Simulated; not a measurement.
# Phonon dispersion of Ta₂C

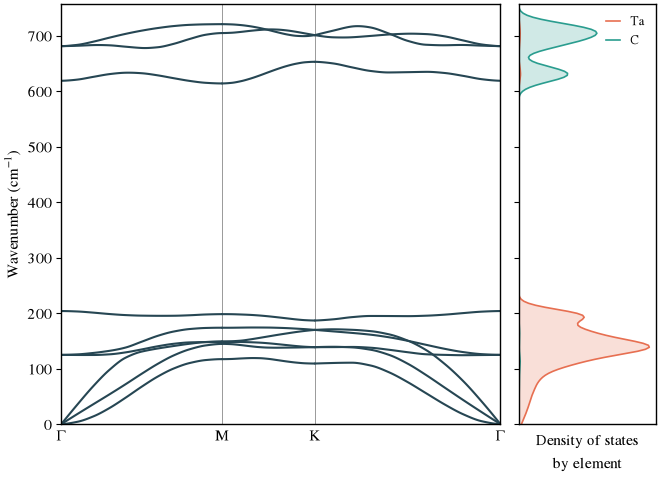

A single layer of Ta₂C with a hexagonal cell, 2.4 Å from its lowest to its highest nuclei; a = 3.058 Å in the plane. The phonons were computed with PBEsol by density-functional perturbation theory on 6 × 6 × 1 wavevectors. The density of states is smoothed a little.

The highest frequency on these lines is 721 cm⁻¹, at M. Between 204 and 614 cm⁻¹ there are no modes; this gap parts the lower 6 branches from the upper 3. Ta has most of the kinetic energy under the gap (nearly 100 %), C over it (about 95 %). With these modes the heat capacity at 300 K is 79 % of the Dulong–Petit value. The zero-point energy comes to 59 meV per atom.

Run time: 25 min on 4 threads of Arm Neoverse V1, shared host (DFPT phonons, PBEsol, Ta2C, 3 atoms, k-mesh 18×18×1, cutoff 420 eV, q-mesh 6×6×1).
